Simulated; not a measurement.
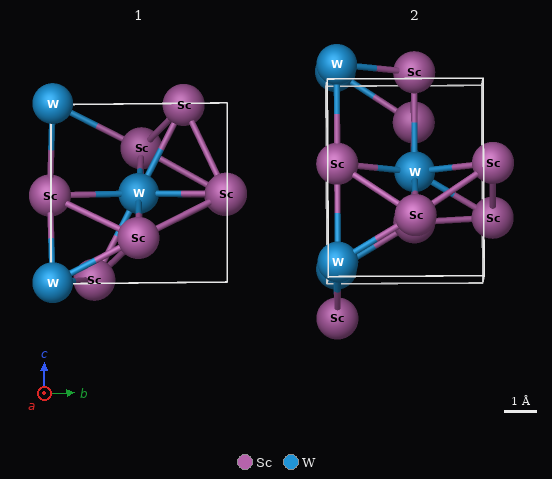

Two geometries of a crystal of Sc$_{3}$W (built on the A15_223 type) (coarse preliminary run), drawn at one scale. One is the start of a relaxation, the other its converged end. A ball-and-stick model of the cell of the calculation, seen along the a axis.

Computed with DFT PBE, scalar-relativistic, plane waves, PAW. Settings: plane-wave cutoff 420 eV; k-point mesh 4 × 4 × 4; occupations gaussian; smearing width 0.1 eV; no spin polarisation; cell and atoms relaxed; force threshold 0.015 eV/Å; at most 120 steps.

> Which geometry has the lower energy?

Structure 2 is the relaxed one. Case: A15 type (Pm-3n, No. 223); cell x1, atoms moved at random (sigma 0.05 Å) and cell strained at random (1.5 %), then relaxed without symmetry. The energy falls by 1.889 eV per cell of the calculation in 17 accepted moves (19 points after the start). The largest force component goes from 0.31 to 0.014 eV/Å. Pressure: −1.82 GPa at the start and −0.02 GPa at the end. The line search rejected the trial step at point 14 of the run. At 1 point the geometry stayed and the basis and grid were re-selected for the new cell (energy shift of 0.2 meV per cell of the calculation at most each time). The largest move relative to the cell is that of a Sc atom, 1.80 Å roughly along [−1 −1 −1]. Largest moves by element: Sc 1.80 Å, W 0.83 Å. The drawn cell changes as follows: a 5.537 → 5.472 Å (−1.2 %), b 5.539 → 4.896 Å (−11.6 %), c 5.635 → 6.211 Å (+10.2 %), α 89.4° → 90.0°, β 92.1° → 87.4°, γ 90.9° → 90.0°; the volume changes by −3.7 %. Near-neighbour distances that change, for instance: Sc–Sc 3.255 → 5.543 Å, Sc–W 3.053 → 5.277 Å, Sc–Sc 5.249 → 3.101 Å, Sc–Sc 3.332 → 5.459 Å. New bonds form: Sc–Sc (3.61 → 2.96 Å), Sc–Sc (5.05 → 3.02 Å), Sc–Sc (5.22 → 3.24 Å), Sc–Sc (5.25 → 3.10 Å). Bonds break: Sc–W (3.05 → 5.28 Å), Sc–W (3.17 → 4.39 Å), Sc–W (3.29 → 5.31 Å). The space group (tolerance 0.01 Å) goes from P1 (No. 1) to P2_1/m (No. 11).

Timing: the PBE cell relaxation behind this (8 atoms in its input) took 5.4 min on one thread of Intel Xeon 6975P-C (Granite Rapids), with a peak memory of 0.6 GiB. The command was `dft run input.yaml --threads 1 --pin off --max-ram 2560MiB --backend cpu --events-out ev --progress --plain --runs-dir out`. The host was shared with other jobs. The program was a development build.
